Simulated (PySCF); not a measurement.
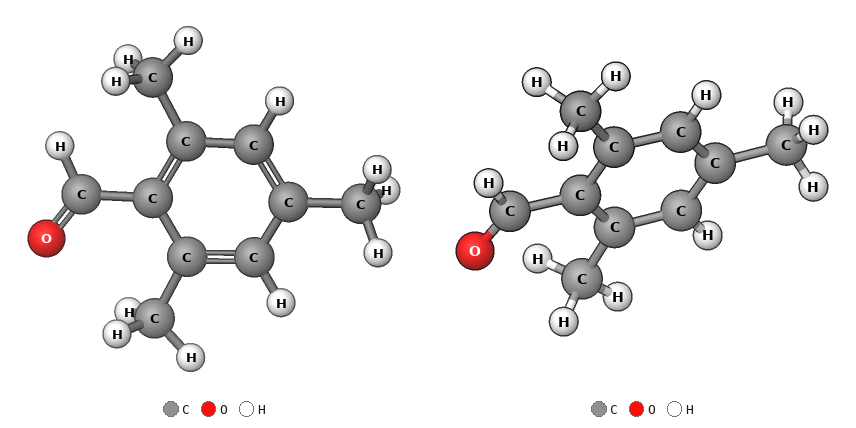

Two views of one molecule.

Give the formula.

C₁₀H₁₂O, 23 atoms: 10 carbon, 12 hydrogen and 1 oxygen.

Count the bonded pairs by element.

12 C–H, 10 C–C, 1 C–O.

Write the SMILES.

Cc1cc(C)c(C=O)c(C)c1

Name some functional groups or characteristic bonds that it holds.

Among them: aldehyde.

Describe its rings.

Independent rings (smallest set): 1 of 6 members, 1 of them aromatic.

More results for the same structure follow; atom numbers are the same in all pictures, views and colours differ. Computed geometry: PBE0-D3(BJ)/def2-SVP optimisation. No frequency run is at hand to confirm it as a minimum.

Symmetry

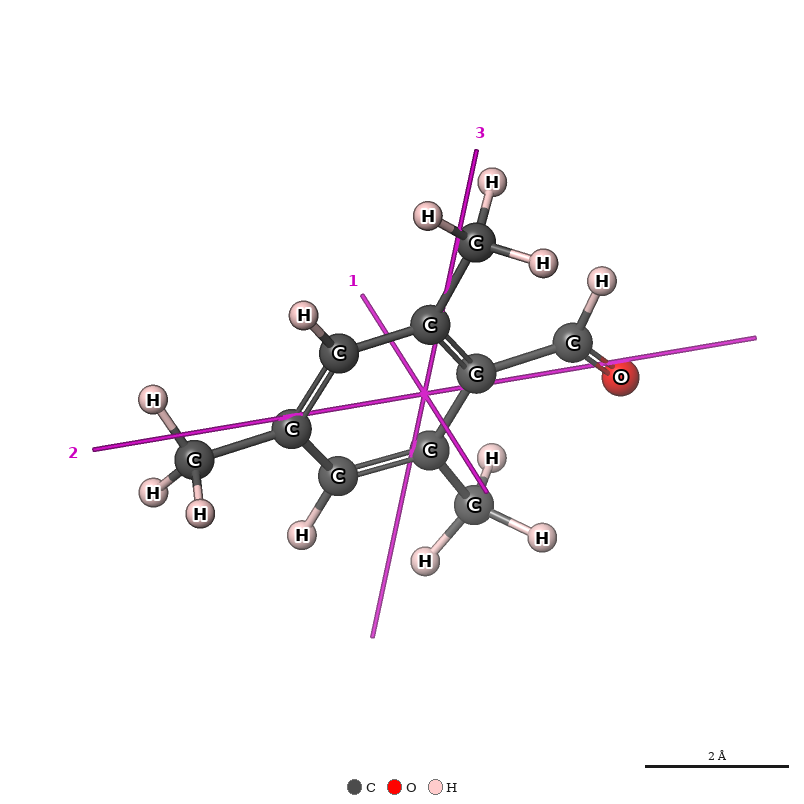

The three principal axes of inertia are drawn and numbered. Atoms fade into the background with distance from the viewer. No frequency run is at hand to confirm it as a minimum. Masses are those of the most abundant isotopes; constants are for the rigid equilibrium geometry.

Which line is the a axis (least moment of inertia), which b and which c?

a is line 2, b is line 3, c is line 1; the moments are 303, 549, 842 u Å².

Classify the rotor and give the rotational constants (cm⁻¹).

An asymmetric top (C1): A = 0.0557, B = 0.0307, C = 0.0200 cm⁻¹. Ray's parameter κ is −0.40, nearer the prolate limit.

Polarisability

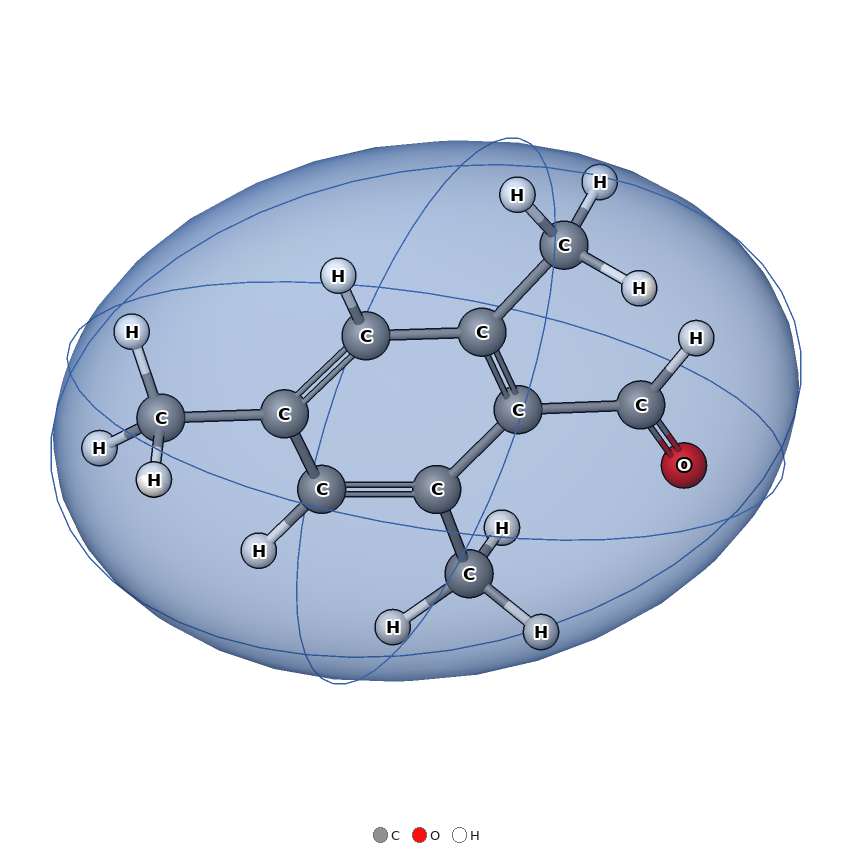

The ellipsoid shows the static dipole polarisability: its half-axes are proportional to the principal values. No frequency run is at hand to confirm it as a minimum. Level of theory: PBE0/def2-SVPD (PySCF 2.14.0).

Give the principal values, the mean and the anisotropy.

Principal values 74.7, 138.2, 163.3 bohr³; mean 125.4 bohr³ (18.59 Å³); anisotropy 79.1 bohr³, so the longest axis is 2.19 times the shortest.

Charges

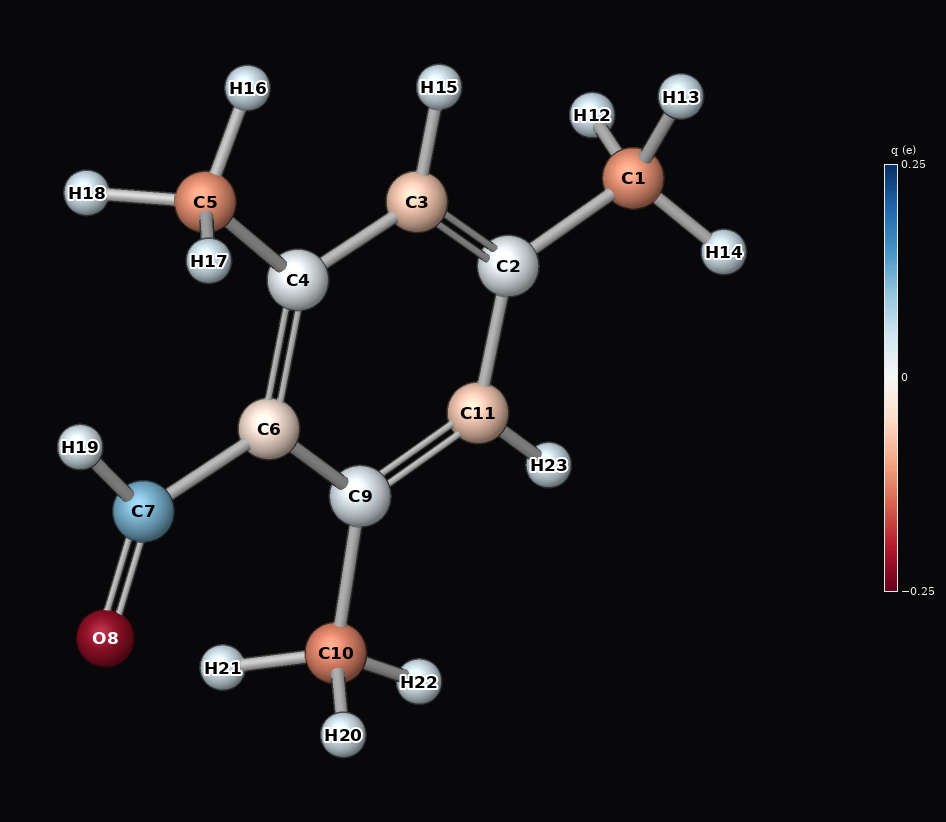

Atoms are coloured by their Hirshfeld charges. No frequency run is at hand to confirm it as a minimum. Properties computed with PBE0/pcSseg-1, gas phase (PySCF 2.14.0).

List the Hirshfeld charges.

```csv
atom,value (e)
C1,−0.11
C2,0.02
C3,−0.06
C4,0.02
C5,−0.11
C6,−0.03
C7,0.11
O8,−0.22
C9,0.03
C10,−0.12
C11,−0.06
H12,0.05
H13,0.05
H14,0.05
H15,0.04
H16,0.05
H17,0.05
H18,0.05
H19,0.04
H20,0.04
H21,0.04
H22,0.04
H23,0.05
```

Excitation

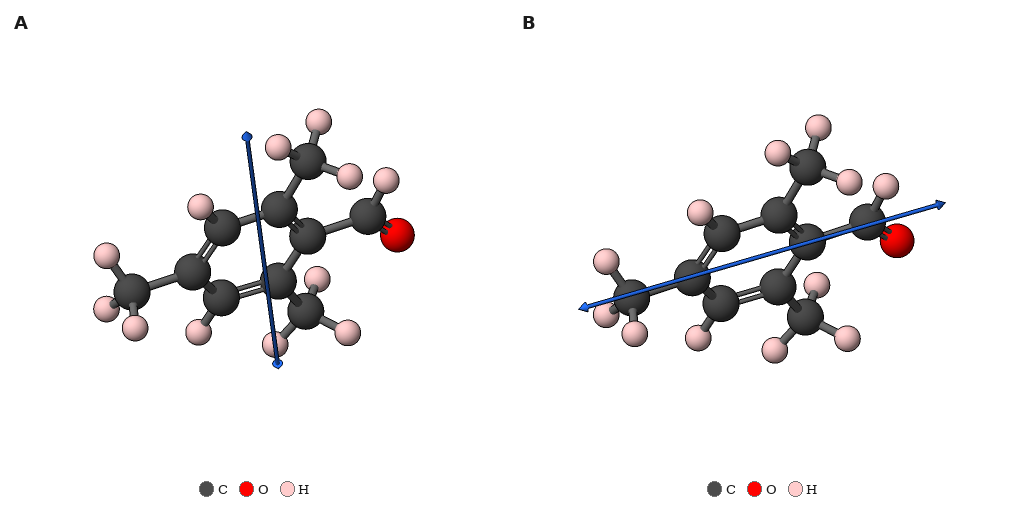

The double arrows show the directions of two transition dipoles from the ground state (lengths mean nothing). No frequency run is at hand to confirm it as a minimum. Properties computed with TDDFT PBE0/def2-SVPD, vertical, gas phase, core orbitals frozen in the response (PySCF 2.14.0).

One belongs to singlet state 3 and one to singlet state 5. Which is which?

A: state 5, 6.02 eV (206 nm), oscillator strength 0.16, mainly HOMO−2 → LUMO+1 (weight 0.65).
B: state 3, 4.92 eV (252 nm), oscillator strength 0.27, mainly HOMO−2 → LUMO (weight 0.81).

Ring current

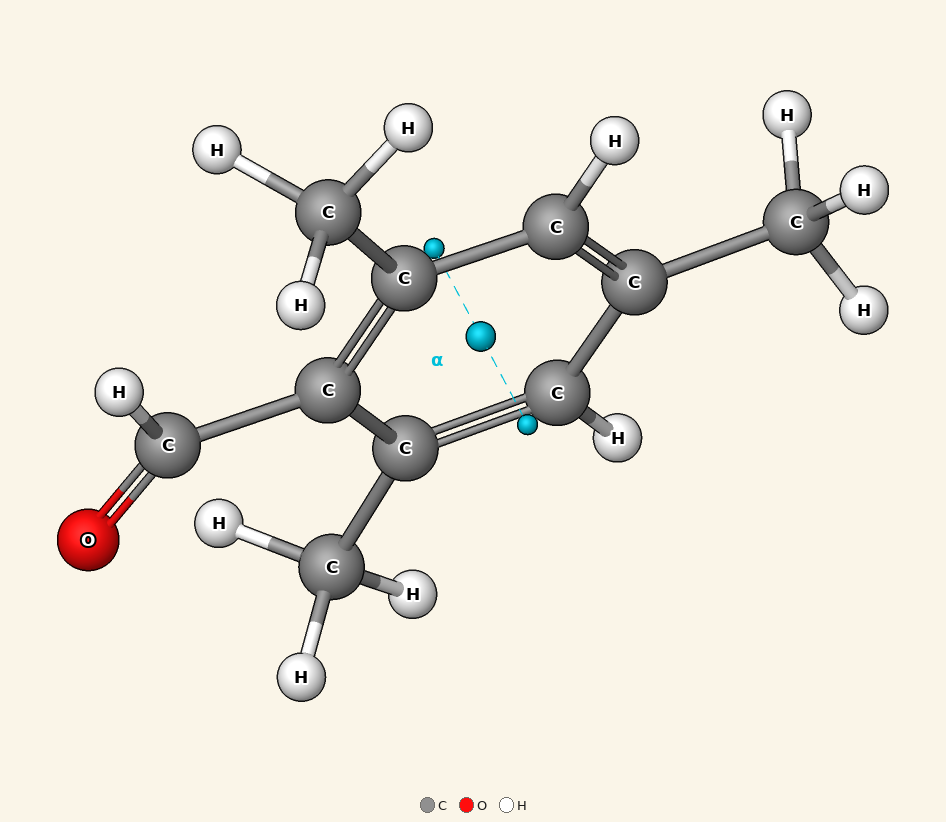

The small points mark where nucleus-independent chemical shifts (NICS) were computed: at the centre of each lettered ring and 1 Å above and below it. No frequency run is at hand to confirm it as a minimum. Level of theory: GIAO CAM-B3LYP/pcSseg-1 NMR shielding, non-relativistic, gas phase (PySCF 2.14.0).

Give NICS(0), NICS(1) and the out-of-plane component NICS(1)zz for each ring (means of the two sides).

```json
{"ring": "α", "members": "C6", "NICS(0)": "−7.9", "NICS(1)": "−10.6", "NICS(1)zz": "−24.3"}
```

Values in ppm.

What do the values say about the ring currents?

Ring α: diatropic, as in an aromatic ring. NICS is one index among several.

Wall times with 23 atoms in the input: PBE0/pcSseg-1 NMR shielding, 41 s; CAM-B3LYP/pcSseg-1 NMR shielding, 46 s; TDDFT PBE0/def2-SVPD, 70 s; PBE0-D3(BJ)/def2-SVP geometry optimisation, 3.9 min. They ran on 2 threads of Intel Xeon Platinum 8488C. This isn't a like-for-like benchmark. The hosts were shared with other jobs, which can slow a run.
